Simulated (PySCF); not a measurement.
## Electronic structure of BF2H2Si (doublet) in real space

```xyz
6

F    -1.8117   -0.8549    0.4413
B    -0.9695   -0.0069   -0.1607
F    -1.5908    0.8299   -1.0001
Si    0.9068    0.0077    0.1439
H     1.6159   -0.8899    1.0488
H     1.8524    0.9161   -0.4947
```

Geometry: GFN2-xTB.

These are results of PySCF, UKS B3LYP, pcH-1 on B F H Si, non-relativistic, mean-field spin-orbit, GIAO, not measurements.

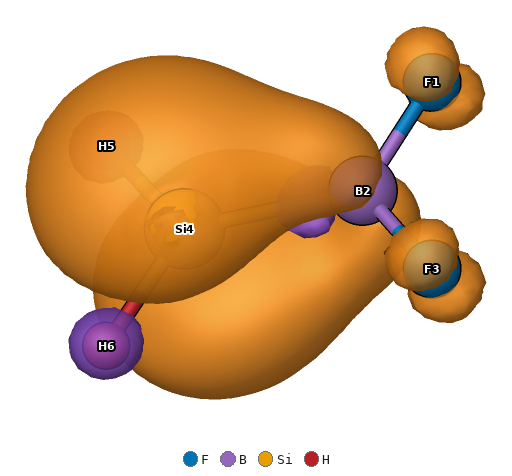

Figure 1. Isosurfaces of the spin density at +0.015 (orange) and −0.015 e/Å³ (purple), seen at a tilt.

Where is the unpaired spin?

Answer. The unpaired spin (1 electron) lies mostly on Si4 (about 0.8) and B2 (about 0.2), in electrons by Hirshfeld's partition.

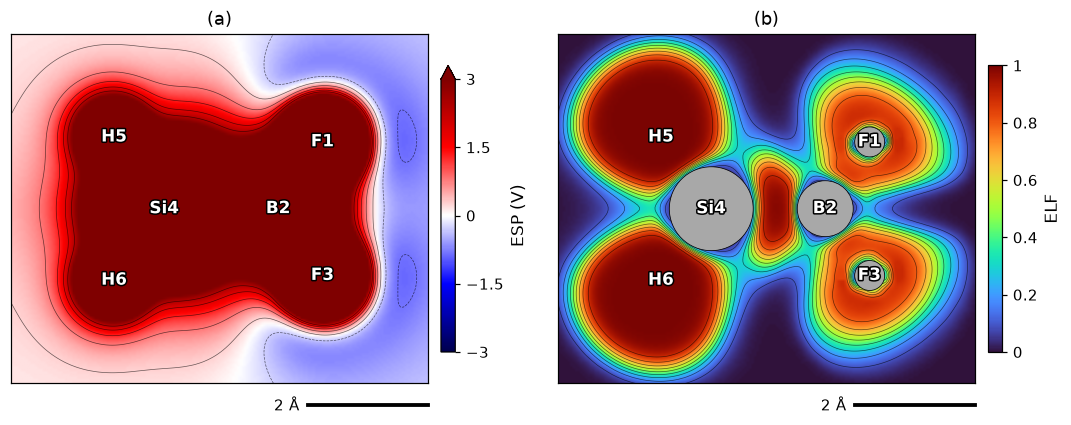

Figure 2. (a) molecular electrostatic potential; (b) ELF on the molecular plane. Grey discs cover the atomic cores in the ELF map.

Describe what can be read from this map.

Answer.
- The plane passes through F, B, Si and H nuclei.
- B–F (1.34 Å): the ELF peaks at about 0.85 between the atoms (a shared but strongly polarised pair).
- Si–B (1.90 Å): the ELF peaks at about 1 between the atoms; a covalent bond.
- Si–H (1.46 Å): the ELF climbs to about 1 towards the hydrogen, as it does in any bond to H.
- The ELF also peaks beside F3 and F1, away from the bonds: non-bonding electrons, paired or unpaired.
- In this plane, outside the dense part of the molecule, the potential is most negative (−0.9 V) near F1 and F3.

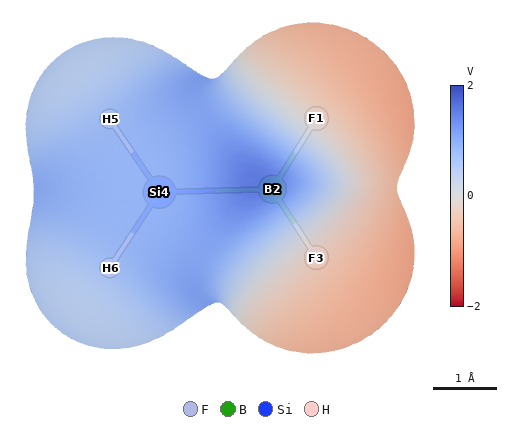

Figure 3. The molecular electrostatic potential painted on the density surface at 0.002 e/bohr³, seen at a tilt; red is negative and blue positive.

Which sites attract a positive test charge, and which a negative one?

Answer. A positive charge is drawn to the negative regions and a negative charge to the positive ones. The most negative region (about −0.8 V, or −18 kcal/mol for a unit charge) lies over F1 and F3, the most positive (about +1.6 V, or +37 kcal/mol for a unit charge) over B2.

The PySCF run behind this (6 atoms in its input) took 27 s of wall time on one thread of Arm Neoverse V2, with a peak memory of 0.41 GiB. The host was shared with other jobs.
